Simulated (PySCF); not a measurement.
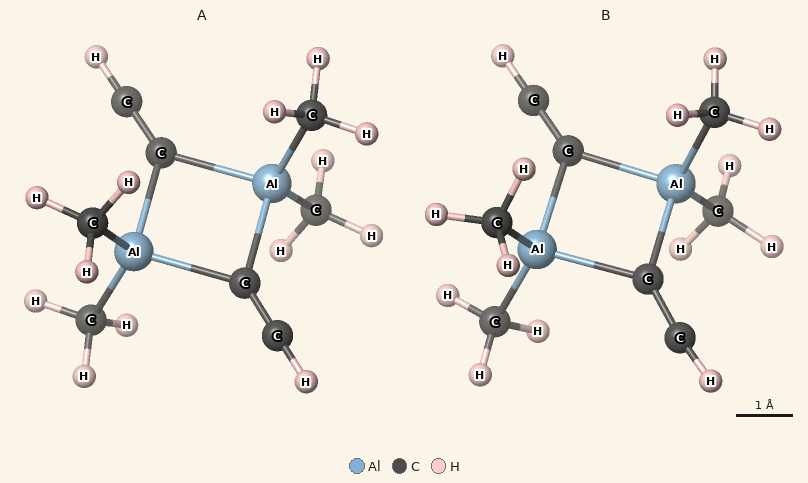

Two geometries of C8H14Al2, drawn at one scale. One is the start of a relaxation, the other its converged end. A ball-and-stick model, seen from a free direction.

The calculation used PySCF 2.14.0, density-fitted response routines, PBE0-D3(BJ)/def2-SVP geometry optimisation, gas phase. 

Which geometry has the lower energy?

Structure A is the relaxed one. The start comes from GFN2-xTB. Its atoms were then displaced at random by about 0.03 Å. The energy falls by 23.8 kcal/mol in 16 geometry steps. The atom that moves furthest after the best rigid fit is an H atom (0.38 Å). Largest moves by element: H 0.38 Å, Al 0.10 Å, C 0.08 Å. Near-neighbour distances that change, for instance: Al–C 2.062 → 1.957 Å, C–H 0.998 → 1.103 Å, Al–C 2.008 → 2.096 Å, C–C 1.312 → 1.227 Å. Among the angles between lasting bonds that change: Al–C–H 119.3° → 111.1°, C–C–H 173.6° → 179.8°, C–Al–C 112.9° → 107.4°.

Time and hardware: the PBE0-D3(BJ)/def2-SVP geometry optimisation behind this (24 atoms in its input) took 3.3 min (wall time) on 2 threads of Intel Xeon 6975P-C, with a peak memory of 1.2 GiB. The host was shared, so the time is rough.
